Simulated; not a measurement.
# BeCl: which structure is lowest, part 3 of 4

Aim: relax 2 candidate structures of BeCl by the same steps and rank them by energy.

DFT PBE, scalar-relativistic, plane waves, PAW. The steps go on from the part before.

**7. The relaxation (candidate B)**

Contents of input.yaml:

```yaml
crystal:
  lattice:
    - [5.6890317642, 0.0, 0.0]
    - [0.0, 3.6503758994, 0.0]
    - [0.0, 0.0, 6.3289881958]
  atoms:
    - { symbol: Be, position: [0.9953, 0.25, 0.2229] }
    - { symbol: Be, position: [0.5047, 0.75, 0.7229] }
    - { symbol: Be, position: [0.4953, 0.25, 0.2771] }
    - { symbol: Be, position: [0.0047, 0.75, 0.7771] }
    - { symbol: Cl, position: [0.2745, 0.25, 0.9184] }
    - { symbol: Cl, position: [0.2255, 0.75, 0.4184] }
    - { symbol: Cl, position: [0.7745, 0.25, 0.5816] }
    - { symbol: Cl, position: [0.7255, 0.75, 0.0816] }
basis:
  ecutwfc: 420
kpoints:
  mp_grid: { grid: [8, 10, 6] }
hamiltonian:
  xc: pbe
scf:
  occupations: { method: gaussian, width: 0.1 }
output:
  forces: true
  stress: true
  eigenvalues: true
relax:
  adjacent_minimum: "off"
  f_tol: 0.01
  max_steps: 80
  cell: { stress_tol: 0.05 }
```

On the command line:

```bash
$ dft run input.yaml --threads 1 --pin off --max-ram 2560MiB --backend cpu --events-out ev --progress --plain --runs-dir out
```

The log of the run:

```text
Warning: RAYON_NUM_THREADS=1 ignored (pool sized by the plan → 1); use --threads N
[... 9 set-up lines as earlier in the session ...]
Crystal: 8 atoms, lattice volume = 131.435 Å³
Basis set: ecut = 420 eV, 2555 PW (Γ), exchange–correlation on 80×50×90 points (8 copies of the dense FFT grid, shifted against one another)
Bands: 26, of which v1, the nominal top of the filled ones, is band 18 counted from 1 (17 counted from 0)
Symmetry: 8 space group operations
Space group: Pnma (ITA 62), of the structure as read, at distance tolerance 5.1e-5 Å
k-points: 120 of 480
[... 8 set-up lines as earlier in the session ...]
SCF iter   1: F=—  HF=-4684.701100 eV  |F-HF|=—  |Δ(HF+E_count)|=         —  Δρ=4.80e-3  dr2=4.47e-2  ethr=1.77e-3  ⟨swp⟩=8.0  Hψ=16903  notcnv=0
preconditioner: auto → Kerker (q_TF=auto, 2.199 Å⁻¹)  [metal: Δε(μ)=0.011 eV  Ē_g=10.401 eV  σ=0.100 eV  W_gap=0.06  n_scr=20 (ndim 8)  ℏωp=19.4 eV  f_vac=0.000  D(μ)=4.29/eV (n_scr^D=38)]
SCF iter   2: F=—  HF=-4684.695212 eV  |F-HF|=—  |Δ(HF+E_count)|=   5.89e-3  Δρ=2.99e-3  dr2=1.78e-2  ethr=1.24e-4  ⟨swp⟩=1.0  Hψ=4080  notcnv=0
SCF iter   3: F=—  HF=-4684.691917 eV  |F-HF|=—  |Δ(HF+E_count)|=   3.30e-3  Δρ=4.79e-4  dr2=4.32e-4  ethr=4.95e-5  ⟨swp⟩=2.6  Hψ=4608  notcnv=0
SCF iter   4: F=—  HF=-4684.691909 eV  |F-HF|=—  |Δ(HF+E_count)|=   7.42e-6  Δρ=1.34e-4  dr2=2.60e-5  ethr=1.20e-6  ⟨swp⟩=2.0  Hψ=4486  notcnv=0
SCF iter   5: F=—  HF=-4684.691927 eV  |F-HF|=—  |Δ(HF+E_count)|=   1.78e-5  Δρ=3.52e-5  dr2=1.96e-6  ethr=7.22e-8  ⟨swp⟩=2.2  Hψ=4701  notcnv=0
SCF iter   6: F=-4684.691930 eV  HF=-4684.691930 eV  |F-HF|=9.37e-8  |Δ(HF+E_count)|=   2.66e-6  Δρ=7.10e-6  dr2=9.35e-8  ethr=2.78e-10  ⟨swp⟩=7.0  Hψ=15135  notcnv=0
SCF 1 converged in 6 iterations: F = -4684.691930 eV  dr2 = 9.35e-8
relax step   1: F+E_penalty+E_count = -4684.69192997 eV  Δ(F+E_penalty+E_count) = +0.000e0 eV  max|allowed force component| = 3.578e-1 eV/Å  Δτ_max = 0.0000 Å  P = +1.508 GPa  Ω = 131.435 Å³  (6 SCF iters, dr2 threshold 1.00e-7 eV, accepted)
Crystal: 8 atoms, lattice volume = 137.721 Å³
Basis set: ecut = 420 eV, 2699 PW (Γ), exchange–correlation on 80×50×90 points (8 copies of the dense FFT grid, shifted against one another)
[... 2 set-up lines as earlier in the session ...]
iter 1 solved again at ethr=4.89e-4 eV; its pass at ethr=3.10e-3 eV (dr2=1.76e-1 eV) is discarded
SCF iter   1: F=—  HF=-4684.919791 eV  |F-HF|=—  |Δ(HF+E_count)|=         —  Δρ=8.51e-3  dr2=1.77e-1  ethr=4.89e-4  ⟨swp⟩=1.0  Hψ=18684  notcnv=0
preconditioner: auto → Kerker (q_TF=auto, 2.182 Å⁻¹)  [metal: Δε(μ)=0.003 eV  Ē_g=10.344 eV  σ=0.100 eV  W_gap=0.02  n_scr=22 (ndim 8)  ℏωp=19.0 eV  f_vac=0.000  D(μ)=4.42/eV (n_scr^D=38)]
SCF iter   2: F=—  HF=-4684.889896 eV  |F-HF|=—  |Δ(HF+E_count)|=   2.99e-2  Δρ=4.53e-3  dr2=6.07e-2  ethr=4.89e-4  ⟨swp⟩=1.0  Hψ=3120  notcnv=0
SCF iter   3: F=—  HF=-4684.876519 eV  |F-HF|=—  |Δ(HF+E_count)|=   1.34e-2  Δρ=9.40e-4  dr2=2.73e-3  ethr=1.69e-4  ⟨swp⟩=2.3  Hψ=4611  notcnv=0
SCF iter   4: F=—  HF=-4684.876609 eV  |F-HF|=—  |Δ(HF+E_count)|=   9.04e-5  Δρ=2.87e-4  dr2=1.35e-4  ethr=7.58e-6  ⟨swp⟩=2.6  Hψ=5101  notcnv=0
SCF iter   5: F=—  HF=-4684.876843 eV  |F-HF|=—  |Δ(HF+E_count)|=   2.34e-4  Δρ=7.07e-5  dr2=8.44e-6  ethr=3.75e-7  ⟨swp⟩=2.0  Hψ=4852  notcnv=0
SCF iter   6: F=-4684.876849 eV  HF=-4684.876848 eV  |F-HF|=5.00e-7  |Δ(HF+E_count)|=   5.11e-6  Δρ=1.55e-5  dr2=2.84e-7  ethr=2.22e-9  ⟨swp⟩=6.5  Hψ=14392  notcnv=0
SCF 2 converged in 6 iterations: F = -4684.876849 eV  dr2 = 2.84e-7
relax step   2: F+E_penalty+E_count = -4684.87684899 eV  Δ(F+E_penalty+E_count) = -1.849e-1 eV  max|allowed force component| = 1.623e-1 eV/Å  Δτ_max = 0.1945 Å  P = -0.496 GPa  Ω = 137.721 Å³  energy of the carried Pulay correction = -3.200e-4 eV  (6 SCF iters, dr2 threshold 8.00e-7 eV, accepted)
Crystal: 8 atoms, lattice volume = 137.352 Å³
Basis set: ecut = 420 eV, 2677 PW (Γ), exchange–correlation on 80×50×90 points (8 copies of the dense FFT grid, shifted against one another)
iter 1 solved again at ethr=7.92e-5 eV; its pass at ethr=3.10e-3 eV (dr2=2.85e-2 eV) is discarded
SCF iter   1: F=—  HF=-4685.011901 eV  |F-HF|=—  |Δ(HF+E_count)|=         —  Δρ=3.85e-3  dr2=3.03e-2  ethr=7.92e-5  ⟨swp⟩=1.0  Hψ=16930  notcnv=0
preconditioner: auto → Kerker (q_TF=auto, 2.183 Å⁻¹)  [metal: Δε(μ)=0.001 eV  Ē_g=10.400 eV  σ=0.100 eV  W_gap=0.01  n_scr=22 (ndim 8)  ℏωp=19.0 eV  f_vac=0.000  D(μ)=4.32/eV (n_scr^D=38)]
SCF iter   2: F=—  HF=-4685.009321 eV  |F-HF|=—  |Δ(HF+E_count)|=   2.58e-3  Δρ=2.37e-3  dr2=1.30e-2  ethr=7.92e-5  ⟨swp⟩=1.0  Hψ=3120  notcnv=0
SCF iter   3: F=—  HF=-4685.007541 eV  |F-HF|=—  |Δ(HF+E_count)|=   1.78e-3  Δρ=3.98e-4  dr2=4.52e-4  ethr=3.62e-5  ⟨swp⟩=2.7  Hψ=4573  notcnv=0
SCF iter   4: F=—  HF=-4685.007795 eV  |F-HF|=—  |Δ(HF+E_count)|=   2.54e-4  Δρ=1.67e-4  dr2=4.64e-5  ethr=1.25e-6  ⟨swp⟩=2.9  Hψ=4946  notcnv=0
SCF iter   5: F=—  HF=-4685.007825 eV  |F-HF|=—  |Δ(HF+E_count)|=   3.08e-5  Δρ=4.37e-5  dr2=2.63e-6  ethr=1.29e-7  ⟨swp⟩=2.0  Hψ=4704  notcnv=0
SCF iter   6: F=-4685.007828 eV  HF=-4685.007828 eV  |F-HF|=9.42e-8  |Δ(HF+E_count)|=   2.55e-6  Δρ=8.11e-6  dr2=9.37e-8  ethr=2.22e-9  ⟨swp⟩=5.5  Hψ=13397  notcnv=0
SCF 3 converged in 6 iterations: F = -4685.007828 eV  dr2 = 9.37e-8
relax step   3: F+E_penalty+E_count = -4685.00782798 eV  Δ(F+E_penalty+E_count) = -1.310e-1 eV  max|allowed force component| = 3.013e-1 eV/Å  Δτ_max = 0.0758 Å  P = -0.590 GPa  Ω = 137.352 Å³  energy of the carried Pulay correction = -3.016e-4 eV  (6 SCF iters, dr2 threshold 8.00e-7 eV, accepted)
[... from here on, the SCF cycles and remarks between the steps are left out ...]
relax step   4: F+E_penalty+E_count = -4685.50078786 eV  Δ(F+E_penalty+E_count) = -4.930e-1 eV  max|allowed force component| = 6.354e-1 eV/Å  Δτ_max = 0.1316 Å  P = -1.421 GPa  Ω = 138.065 Å³  energy of the carried Pulay correction = -3.371e-4 eV  (6 SCF iters, dr2 threshold 8.00e-7 eV, accepted)
relax step   5: F+E_penalty+E_count = -4686.51904505 eV  Δ(F+E_penalty+E_count) = -1.018e0 eV  max|allowed force component| = 7.045e-1 eV/Å  Δτ_max = 0.1648 Å  P = -1.240 GPa  Ω = 136.450 Å³  energy of the carried Pulay correction = -2.565e-4 eV  (6 SCF iters, dr2 threshold 8.00e-7 eV, accepted)
relax step   6: F+E_penalty+E_count = -4687.60477232 eV  Δ(F+E_penalty+E_count) = -1.086e0 eV  max|allowed force component| = 5.531e-1 eV/Å  Δτ_max = 0.1253 Å  P = +0.160 GPa  Ω = 133.609 Å³  energy of the carried Pulay correction = -1.124e-4 eV  (6 SCF iters, dr2 threshold 8.00e-7 eV, accepted)
relax step   7: F+E_penalty+E_count = -4688.53494855 eV  Δ(F+E_penalty+E_count) = -9.302e-1 eV  max|allowed force component| = 7.974e-1 eV/Å  Δτ_max = 0.0909 Å  P = +1.849 GPa  Ω = 128.672 Å³  energy of the carried Pulay correction = +1.455e-4 eV  (6 SCF iters, dr2 threshold 8.00e-7 eV, accepted)
relax step   8: F+E_penalty+E_count = -4689.44974042 eV  Δ(F+E_penalty+E_count) = -9.148e-1 eV  max|allowed force component| = 7.731e-1 eV/Å  Δτ_max = 0.1033 Å  P = +2.594 GPa  Ω = 124.484 Å³  energy of the carried Pulay correction = +3.721e-4 eV  (6 SCF iters, dr2 threshold 8.00e-7 eV, accepted)
relax step   9: F+E_penalty+E_count = -4690.24790125 eV  Δ(F+E_penalty+E_count) = -7.982e-1 eV  max|allowed force component| = 5.838e-1 eV/Å  Δτ_max = 0.1121 Å  P = +2.675 GPa  Ω = 122.672 Å³  energy of the carried Pulay correction = +4.725e-4 eV  (6 SCF iters, dr2 threshold 8.00e-7 eV, accepted)
relax step  10: F+E_penalty+E_count = -4690.71820187 eV  Δ(F+E_penalty+E_count) = -4.703e-1 eV  max|allowed force component| = 2.743e-1 eV/Å  Δτ_max = 0.0830 Å  P = +2.288 GPa  Ω = 121.204 Å³  energy of the carried Pulay correction = +5.549e-4 eV  (5 SCF iters, dr2 threshold 8.00e-7 eV, accepted)
relax step  11: F+E_penalty+E_count = -4690.97610737 eV  Δ(F+E_penalty+E_count) = -2.579e-1 eV  max|allowed force component| = 1.669e-1 eV/Å  Δτ_max = 0.0706 Å  P = +1.364 GPa  Ω = 122.711 Å³  energy of the carried Pulay correction = +4.703e-4 eV  (5 SCF iters, dr2 threshold 8.00e-7 eV, accepted)
relax step  12: F+E_penalty+E_count = -4691.13256719 eV  Δ(F+E_penalty+E_count) = -1.565e-1 eV  max|allowed force component| = 1.930e-1 eV/Å  Δτ_max = 0.1330 Å  P = +0.266 GPa  Ω = 126.741 Å³  energy of the carried Pulay correction = +2.491e-4 eV  (6 SCF iters, dr2 threshold 8.00e-7 eV, accepted)
relax step  13: F+E_penalty+E_count = -4691.35720083 eV  Δ(F+E_penalty+E_count) = -2.246e-1 eV  max|allowed force component| = 2.634e-1 eV/Å  Δτ_max = 0.1549 Å  P = -1.646 GPa  Ω = 133.479 Å³  energy of the carried Pulay correction = -1.057e-4 eV  (6 SCF iters, dr2 threshold 8.00e-7 eV, accepted)
relax step  14: F+E_penalty+E_count = -4691.72901339 eV  Δ(F+E_penalty+E_count) = -3.718e-1 eV  max|allowed force component| = 3.043e-1 eV/Å  Δτ_max = 0.1948 Å  P = -1.572 GPa  Ω = 136.662 Å³  energy of the carried Pulay correction = -2.672e-4 eV  (6 SCF iters, dr2 threshold 8.00e-7 eV, accepted)
relax step  15: F+E_penalty+E_count = -4692.04631394 eV  Δ(F+E_penalty+E_count) = -3.173e-1 eV  max|allowed force component| = 3.432e-1 eV/Å  Δτ_max = 0.1533 Å  P = -0.513 GPa  Ω = 134.993 Å³  energy of the carried Pulay correction = -1.830e-4 eV  (6 SCF iters, dr2 threshold 8.00e-7 eV, accepted)
relax step  16: F+E_penalty+E_count = -4692.17769670 eV  Δ(F+E_penalty+E_count) = -1.314e-1 eV  max|allowed force component| = 2.010e-1 eV/Å  Δτ_max = 0.1678 Å  P = +0.371 GPa  Ω = 133.269 Å³  energy of the carried Pulay correction = -9.492e-5 eV  (6 SCF iters, dr2 threshold 8.00e-7 eV, accepted)
relax step  17: F+E_penalty+E_count = -4692.06170653 eV  Δ(F+E_penalty+E_count) = +1.160e-1 eV  max|allowed force component| = 8.099e-1 eV/Å  Δτ_max = 0.1422 Å  P = +0.781 GPa  Ω = 137.577 Å³  energy of the carried Pulay correction = -3.129e-4 eV  (7 SCF iters, dr2 threshold 8.00e-7 eV, rejected (line search))
relax step  18: F+E_penalty+E_count = -4692.20973758 eV  Δ(F+E_penalty+E_count) = -3.204e-2 eV  max|allowed force component| = 4.097e-2 eV/Å  Δτ_max = 0.0248 Å  P = -0.186 GPa  Ω = 135.564 Å³  energy of the carried Pulay correction = -2.119e-4 eV  (9 SCF iters, accepted)
relax step  19: F+E_penalty+E_count = -4692.21265378 eV  Δ(F+E_penalty+E_count) = -2.916e-3 eV  max|allowed force component| = 1.552e-2 eV/Å  Δτ_max = 0.0195 Å  P = +0.006 GPa  Ω = 135.633 Å³  energy of the carried Pulay correction = -2.154e-4 eV  (4 SCF iters, dr2 threshold 4.40e-7 eV, accepted)
relax step  20: F+E_penalty+E_count = -4692.21312488 eV  Δ(F+E_penalty+E_count) = -4.711e-4 eV  max|allowed force component| = 2.188e-3 eV/Å  Δτ_max = 0.0122 Å  P = +0.015 GPa  Ω = 135.814 Å³  energy of the carried Pulay correction = -2.245e-4 eV  (6 SCF iters, dr2 threshold 1.51e-8 eV, accepted)
relax step  21: F+E_penalty+E_count = -4692.30667558 eV  Δ(F+E_penalty+E_count) = -9.355e-2 eV  max|allowed force component| = 4.427e-3 eV/Å  Δτ_max = 0.0000 Å  P = +0.572 GPa  Ω = 135.814 Å³  stress off target by 1.58e0 GPa  SCF on the basis re-selected at this cell (its energy is not comparable with the rows above)  (7 SCF iters)
relax step  22: F+E_penalty+E_count = -4692.31778581 eV  Δ(F+E_penalty+E_count) = -1.111e-2 eV  max|allowed force component| = 6.502e-2 eV/Å  Δτ_max = 0.0340 Å  P = -0.454 GPa  Ω = 139.782 Å³  energy of the carried Pulay correction = -2.950e-4 eV  (6 SCF iters, dr2 threshold 8.00e-7 eV, accepted)
relax step  23: F+E_penalty+E_count = -4692.32422317 eV  Δ(F+E_penalty+E_count) = -6.437e-3 eV  max|allowed force component| = 2.729e-2 eV/Å  Δτ_max = 0.0215 Å  P = +0.185 GPa  Ω = 138.242 Å³  energy of the carried Pulay correction = -1.769e-4 eV  (6 SCF iters, dr2 threshold 8.00e-7 eV, accepted)
relax step  24: F+E_penalty+E_count = -4692.32459899 eV  Δ(F+E_penalty+E_count) = -3.758e-4 eV  max|allowed force component| = 1.413e-2 eV/Å  Δτ_max = 0.0061 Å  P = -0.039 GPa  Ω = 138.653 Å³  energy of the carried Pulay correction = -2.051e-4 eV  (4 SCF iters, dr2 threshold 1.56e-7 eV, accepted)
relax step  25: F+E_penalty+E_count = -4692.32477996 eV  Δ(F+E_penalty+E_count) = -1.810e-4 eV  max|allowed force component| = 6.961e-3 eV/Å  Δτ_max = 0.0070 Å  P = -0.009 GPa  Ω = 138.523 Å³  energy of the carried Pulay correction = -1.962e-4 eV  (4 SCF iters, dr2 threshold 4.29e-8 eV, accepted)
relax step  26: F+E_penalty+E_count = -4692.32484102 eV  Δ(F+E_penalty+E_count) = -6.105e-5 eV  max|allowed force component| = 4.094e-4 eV/Å  Δτ_max = 0.0019 Å  P = -0.003 GPa  Ω = 138.507 Å³  energy of the carried Pulay correction = -1.953e-4 eV  (4 SCF iters, dr2 threshold 8.80e-9 eV, accepted)
iter 1 solved again at ethr=1.87e-7 eV; its pass at ethr=3.10e-3 eV (dr2=6.75e-5 eV) is discarded
SCF iter   1: F=—  HF=-4692.324882 eV  |F-HF|=—  |Δ(HF+E_count)|=         —  Δρ=1.95e-5  dr2=4.54e-8  ethr=1.87e-7  ⟨swp⟩=3.0  Hψ=25975  notcnv=0
SCF iter   2: F=—  HF=-4692.325081 eV  |F-HF|=—  |Δ(HF+E_count)|=   1.99e-4  Δρ=1.02e-5  dr2=1.31e-8  ethr=1.26e-10  ⟨swp⟩=2.2  Hψ=5422  notcnv=0
SCF iter   3: F=—  HF=-4692.325082 eV  |F-HF|=—  |Δ(HF+E_count)|=   9.09e-7  Δρ=6.07e-7  dr2=2.14e-10  ethr=3.63e-11  ⟨swp⟩=2.0  Hψ=5294  notcnv=0
SCF iter   4: F=-4692.325082 eV  HF=-4692.325082 eV  |F-HF|=2.08e-10  |Δ(HF+E_count)|=  3.44e-10  Δρ=2.69e-7  dr2=6.66e-11  ethr=1.00e-12  ⟨swp⟩=5.9  Hψ=12344  notcnv=0
SCF 27 converged in 4 iterations: F = -4692.325082 eV  dr2 = 6.66e-11
relax step  27: F+E_penalty+E_count = -4692.32508165 eV  Δ(F+E_penalty+E_count) = -2.406e-4 eV  max|allowed force component| = 4.222e-4 eV/Å  Δτ_max = 0.0000 Å  P = -0.003 GPa  Ω = 138.507 Å³  stress off target by 6.51e-3 GPa  SCF on the basis re-selected at this cell (its energy is not comparable with the rows above)  (4 SCF iters)
basis re-selected at this cell: Δ(F+E_penalty+E_count) = -2.406e-4 eV, ΔP = +0.000 GPa vs the last step (what re-selecting the basis moved, of the pressure what is left beyond the Pulay correction that the steps carried, after the strain that the cell walked since its last selection, with what the two solves' SCF thresholds leave and, on support functions, any second-order correction that the steps lacked; it is no measure of the basis error at this ecutwfc). This SCF's stress stands 6.51e-3 GPa from its target on what of the cell is left free (relax.cell.stress_tol is 5.00e-2 GPa) and its largest allowed force component is 4.22e-4 eV/Å (relax.f_tol is 1.00e-2 eV/Å): within both
SCF converged after 4 iterations
Free energy (F): -4692.325082 eV
Harris-Foulkes:  -4692.325082 eV  (|F-HF|=2.08e-10)
Internal energy: -4692.321195 eV  (E = F + TS)
E sigma→0 (E₀):  -4692.323138 eV
Entropy (-TS):   -0.003886 eV (-0.486 meV/atom)
Fermi energy:    5.354518 eV
--- Per-component energies (eV) ---
  E_band       = -88.762689
  E_kinetic    = 716.651271
  E_local      = -1035.822131  (includes V_loc(G=0)·N_el)
  E_nonlocal   = 132.244580
  E_hartree    = 327.824599
  E_xc         = -502.453635
  E_vxc        = -564.910390  (∫ρ·V_xc dr)
  E_paw        = -2874.715180  (= ΣΔE_a)
  E_vpaw       = 7.424466  (= ΣTr[D̂ρ^β])
  E_aug_tail   = 0.000360  (compensation charges beyond the density's cutoff)
  E_ewald      = -1456.051057
  E_smearing   = -0.003886  (= −TS)
  E_closure    = -0.000000  (closes the sum)
  Σ components = -4692.325082   (vs F -4692.325082, Δ=0.00e0)
--- Forces (eV/Å), atoms counted from 1 ---
  atom   1  Be    -0.00027929     0.00000000     0.00022102
  atom   2  Be     0.00027929     0.00000000     0.00022102
  atom   3  Be    -0.00027929    -0.00000000    -0.00022102
  atom   4  Be     0.00027929     0.00000000    -0.00022102
  atom   5  Cl    -0.00042219     0.00000000    -0.00036286
  atom   6  Cl     0.00042219    -0.00000000    -0.00036286
  atom   7  Cl    -0.00042219     0.00000000     0.00036286
  atom   8  Cl     0.00042219    -0.00000000     0.00036286
  max |Σ_I F_I| component: 5.42e-19 eV/Å
--- Stress (GPa, compression-positive) ---
        0.004463       0.000000       0.000000
        0.000000      -0.005526       0.000000
        0.000000       0.000000      -0.006514
  P = ⅓ Tr σ = -0.0025 GPa (-0.025 kbar)
--- Band table (eV; the first three rows and the last of 120) ---
  k-point 0: bands = ["-12.6800", "-12.5142", "-11.8069", "-11.7850", "-3.2729", "-2.7635", "-1.2417", "-1.1186", "-0.7044", "0.4150", "0.5215", "1.3192", "1.3427", "1.5052", "2.1742", "2.2169", "2.6050", "4.3978", "6.9215", "8.6347", "9.5271", "9.7763", "10.1469", "10.3232", "10.4091", "10.6124"]
  k-point 1: bands = ["-12.6299", "-12.4700", "-11.8789", "-11.8363", "-3.1796", "-2.6361", "-1.5209", "-0.9227", "-0.7937", "0.4468", "0.6934", "1.0868", "1.3931", "1.5459", "2.1239", "2.1487", "2.6689", "4.1288", "7.2842", "8.5962", "9.5552", "9.8970", "9.9867", "10.3332", "10.5014", "10.6560"]
  k-point 2: bands = ["-12.4885", "-12.3458", "-12.0585", "-11.9797", "-2.9318", "-2.2452", "-2.0507", "-1.1204", "-0.4198", "0.5393", "0.5811", "0.9161", "1.5359", "1.6597", "1.9681", "1.9942", "2.7888", "3.6091", "8.0406", "8.8137", "9.4600", "9.7259", "10.1337", "10.2329", "10.3642", "10.7199"]
  k-point 119: bands = ["-11.4213", "-11.4213", "-11.4213", "-11.4213", "-2.5938", "-2.5938", "-2.5938", "-2.5938", "-0.6257", "-0.6257", "-0.6257", "-0.6257", "0.9473", "0.9473", "0.9473", "0.9473", "5.3537", "5.3537", "5.3537", "5.3537", "8.9423", "8.9423", "8.9423", "8.9423", "10.2031", "10.2031"]
--- Relaxed structure (25 steps of the walk, 24 accepted, 2 SCFs on fresh bases) ---
  F+E_penalty+E_count = -4692.32508165 eV   max|allowed force component| = 4.222e-4 eV/Å   (the final SCF, on the basis selected at the relaxed cell)
  cell:  # Å, volume = 138.5065 Å³
    - [8.073258900506982, 0.0, 0.0]
    - [0.0, 3.057759869766432, 0.0]
    - [0.0, 0.0, 5.610712018657129]
  atoms:
    - { symbol: Be, position: [0.8908339408206941, 0.25000000000000006, 0.43177083814499784] }
    - { symbol: Be, position: [0.6091660591793058, 0.7500000000000001, 0.9317708381449981] }
    - { symbol: Be, position: [0.3908339408206945, 0.25000000000000006, 0.06822916185500205] }
    - { symbol: Be, position: [0.1091660591793058, 0.7500000000000001, 0.5682291618550022] }
    - { symbol: Cl, position: [0.1846007551507054, 0.25000000000000006, 0.8310791507359708] }
    - { symbol: Cl, position: [0.31539924484929477, 0.7500000000000001, 0.3310791507359711] }
    - { symbol: Cl, position: [0.6846007551507056, 0.25000000000000006, 0.6689208492640293] }
    - { symbol: Cl, position: [0.8153992448492947, 0.7500000000000001, 0.16892084926402903] }
```

Run time: 8.6 min. Hardware: 1 thread of Intel Xeon Platinum 8488C (Sapphire Rapids), shared host; peak memory 0.65 GiB.

The steps of the relaxation:

```
step  energy from step 1 (eV/cell)  largest force component (eV/Å)  pressure (GPa)  volume (Å³)
   1                        0.0000                          0.3578            1.51       131.43
   2                       -0.1849                          0.1623           -0.50       137.72
   3                       -0.3159                          0.3013           -0.59       137.35
   4                       -0.8089                          0.6354           -1.42       138.06
   5                       -1.8271                          0.7045           -1.24       136.45
   6                       -2.9128                          0.5531            0.16       133.61
   7                       -3.8430                          0.7974            1.85       128.67
   8                       -4.7578                          0.7731            2.59       124.48
   9                       -5.5560                          0.5838            2.68       122.67
  10                       -6.0263                          0.2743            2.29       121.20
  11                       -6.2842                          0.1669            1.36       122.71
  12                       -6.4406                          0.1930            0.27       126.74
  13                       -6.6653                          0.2634           -1.65       133.48
  14                       -7.0371                          0.3043           -1.57       136.66
  15                       -7.3544                          0.3432           -0.51       134.99
  16                       -7.4858                          0.2010            0.37       133.27
  17                       -7.3698                          0.8099            0.78       137.58
  18                       -7.5178                          0.0410           -0.19       135.56
  19                       -7.5207                          0.0155            0.01       135.63
  20                       -7.5212                          0.0022            0.02       135.81
  21                       -7.6147                          0.0044            0.57       135.81
  22                       -7.6259                          0.0650           -0.45       139.78
  23                       -7.6323                          0.0273            0.18       138.24
  24                       -7.6327                          0.0141           -0.04       138.65
  25                       -7.6328                          0.0070           -0.01       138.52
  26                       -7.6329                          0.0004            0.00       138.51
  27                       -7.6332                          0.0004            0.00       138.51
```

Step 1 is the start. Steps 21, 27 each repeat the geometry before them on a plane-wave basis chosen anew, so the energy can jump there without any move. Step 17 was tried and not accepted.

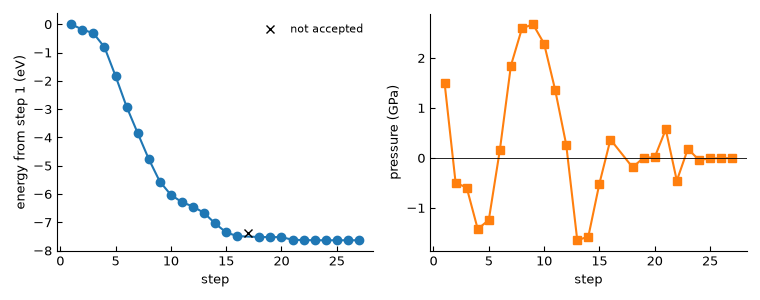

Energy and pressure along the relaxation.

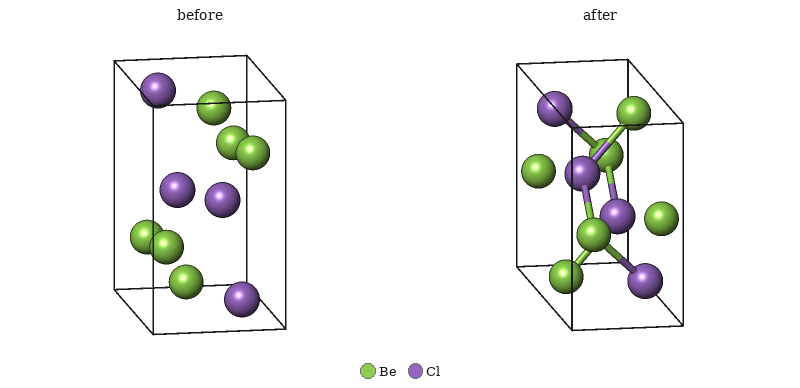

The structure before (left) and after (right) the relaxation, drawn at the same scale.

|  | before | after | change |
| --- | --- | --- | --- |
| a (Å) | 5.689 | 8.073 | +41.9 % |
| b (Å) | 3.650 | 3.058 | -16.2 % |
| c (Å) | 6.329 | 5.611 | -11.3 % |
| volume (Å³/atom) | 16.43 | 17.31 | +5.4 % |
| shortest distance (Å) | 2.497 | 2.131 | -14.7 % |
| space group (0.01 Å) | Pnma | Pnma | same |

Forces and stress were held to the start's 8 operations: a distortion of lower symmetry was not tested.

[end of part 3 of 4]
